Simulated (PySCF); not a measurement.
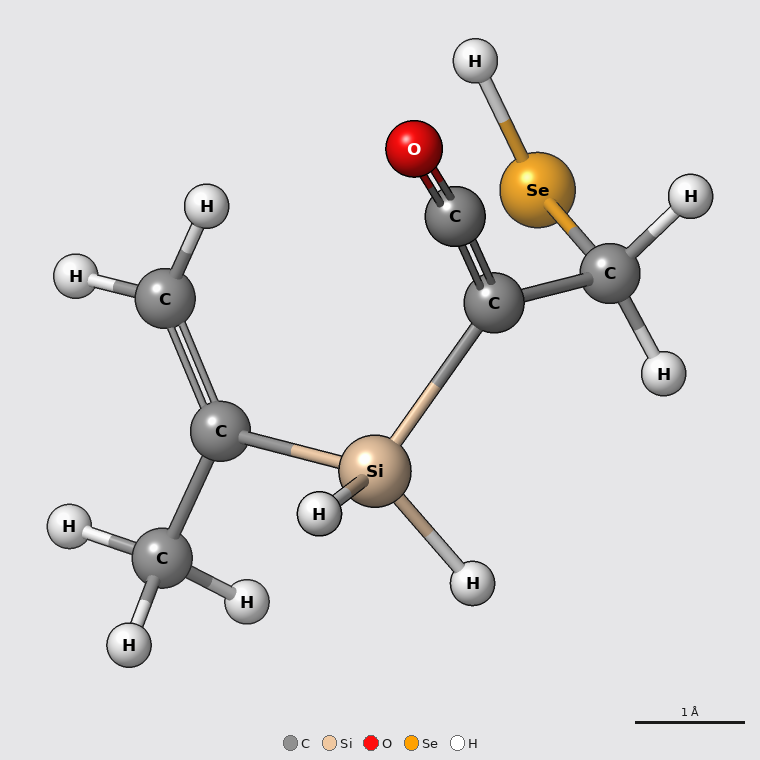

Ball-and-stick drawing of a structure. Double and triple bonds are drawn as two and three sticks.

The computed structure is the end point of a GFN2-xTB optimisation. No frequency run is at hand to confirm it as a minimum.

Question: Count the atoms of each element.

Answer: C₆H₁₀OSeSi, 19 atoms: 6 carbon, 10 hydrogen, 1 oxygen, 1 selenium and 1 silicon.

Question: Name functional groups in it.

Answer: Among them: alkene, Si–H bond.

Question: What is the point group of this geometry?

Answer: C1.

More results for the same structure follow; atom numbers are the same in all pictures, views and colours differ.

Electronic properties

No frequency run is at hand to confirm it as a minimum. Level of theory: PBE0/pcSseg-1, gas phase (PySCF 2.14.0).

Question: What is the HOMO–LUMO gap?

Answer: 5.16 eV.

Question: Give the HOMO energy (Kohn–Sham orbital) at this level.

Answer: −6.40 eV.

Question: Give the dipole moment at this level.

Answer: 1.16 D.

Quadrupole coupling

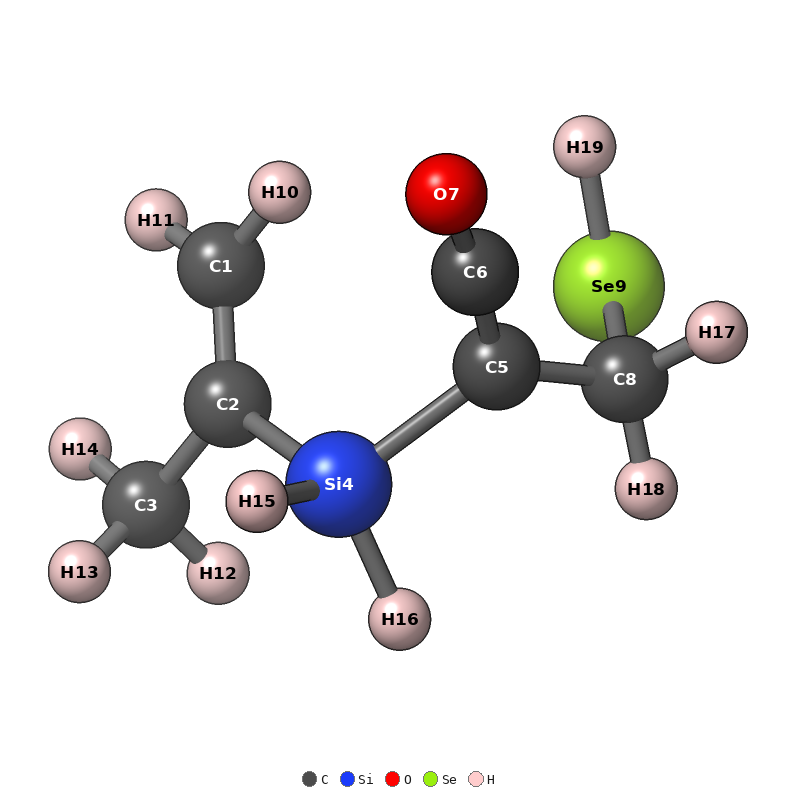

No frequency run is at hand to confirm it as a minimum. Electric field gradients from the ground-state density, PBE0/pcSseg-1 (PySCF 2.14.0), non-relativistic apart from any core potentials.

Give the largest field-gradient component, the quadrupole coupling constant and the asymmetry for 17O at O7 (Q = −25.6 mb).

| atom | V_zz (a.u.) | e²qQ/h (MHz) | η |
| --- | --- | --- | --- |
| O7 | −0.987 | 5.94 | 0.23 |

Charges

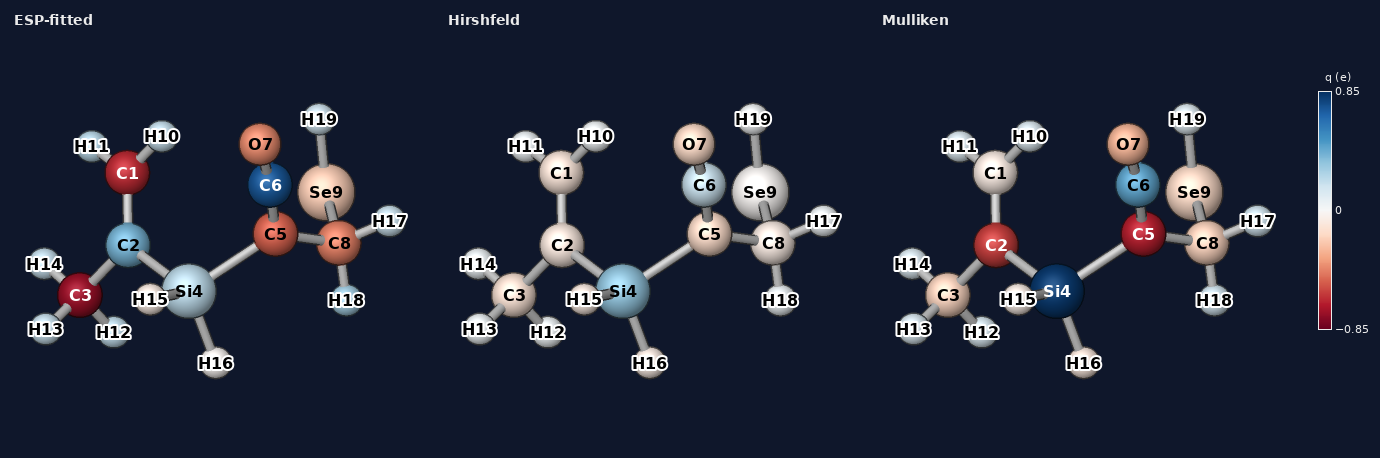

Atomic charges of one calculation by 3 schemes, on one colour scale. No frequency run is at hand to confirm it as a minimum. Level of theory: PBE0/pcSseg-1 (PySCF 2.14.0).

Question: Which scheme gives the most polar picture (largest mean size of the charges)?

Answer: The ESP-fitted charges are the largest in size here, and the Hirshfeld charges the smallest.

Question: On which atom do the schemes disagree most?

Answer: On C2 (from −0.59 to 0.40 e).

List the charges (e), one line for each set of equivalent atoms.

```
atom  ESP-fitted  Hirshfeld  Mulliken
  C1       −0.64      −0.10     −0.07
  C2        0.40      −0.08     −0.59
  C3       −0.73      −0.12     −0.18
 Si4        0.22       0.34      0.82
  C5       −0.50      −0.16     −0.66
  C6        0.73       0.19      0.45
  O7       −0.40      −0.16     −0.28
  C8       −0.43      −0.07     −0.19
 Se9       −0.21      −0.02     −0.16
 H10        0.20       0.03      0.11
 H11        0.23       0.05      0.11
 H12        0.21       0.04      0.13
 H13        0.19       0.04      0.12
 H14        0.19       0.05      0.11
 H15       −0.07      −0.07     −0.06
 H16       −0.02      −0.07     −0.09
 H17        0.18       0.05      0.16
 H18        0.29       0.05      0.16
 H19        0.17       0.02      0.11
```

Mulliken values depend strongly on the basis set and can even reverse the polarity of a bond. The geometry is semi-empirical. Around Se, Si such bond lengths and angles can be off by a tenth of an ångström or more and by several degrees, and values that hang on the shape move with them.

Timing: the PBE0/pcSseg-1 NMR shielding run behind this (19 atoms in its input) took 67 s of wall time on one thread of Arm Neoverse V1, with a peak memory of 0.98 GiB. The host was shared, so the time is rough.
